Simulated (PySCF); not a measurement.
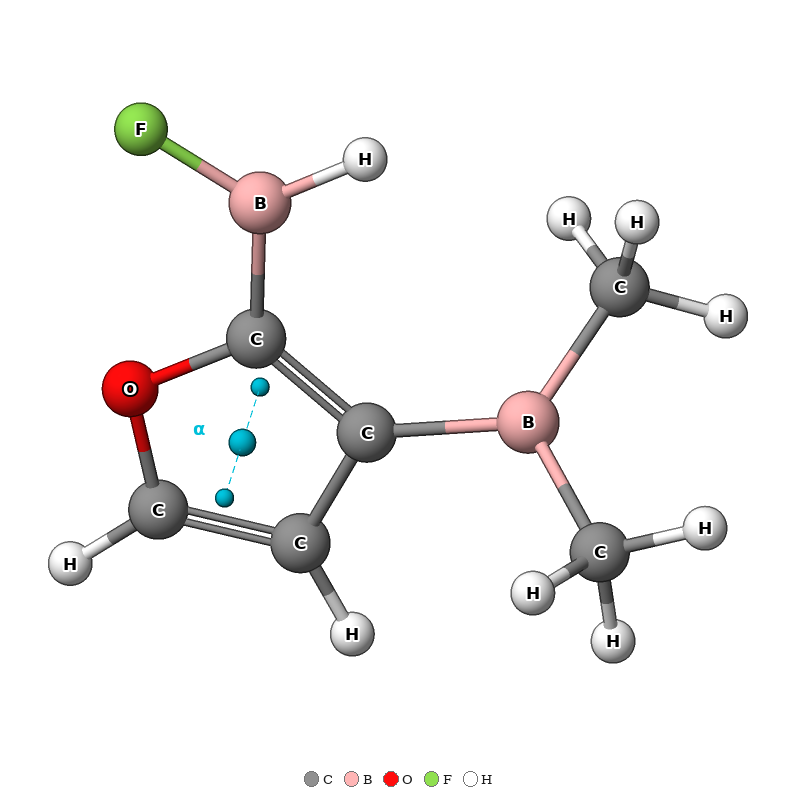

The small points mark where nucleus-independent chemical shifts (NICS) were computed: at the centre of each lettered ring and 1 Å above and below it. The geometry was computed by an optimisation with GFN2-xTB. No frequency run is at hand to confirm it as a minimum. Method: GIAO PBE0/pcSseg-1 NMR shielding, non-relativistic, gas phase (PySCF 2.14.0).

Give NICS(0), NICS(1) and the out-of-plane component NICS(1)zz for each ring (means of the two sides).

| ring | members | NICS(0) | NICS(1) | NICS(1)zz |
| --- | --- | --- | --- | --- |
| α | C4O | −11.0 | −10.6 | −26.9 |

Values in ppm.

**What do the values say about the ring currents?**

Ring α: diatropic, as in an aromatic ring. NICS is one index among several.

The geometry is semi-empirical. Around B such bond lengths and angles can be off by a tenth of an ångström or more and by several degrees, and values that hang on the shape move with them.

The PBE0/pcSseg-1 NMR shielding run behind this (19 atoms in its input) took 44 s on one thread of Arm Neoverse V1, with a peak memory of 0.95 GiB. The host was shared, so the time is rough.
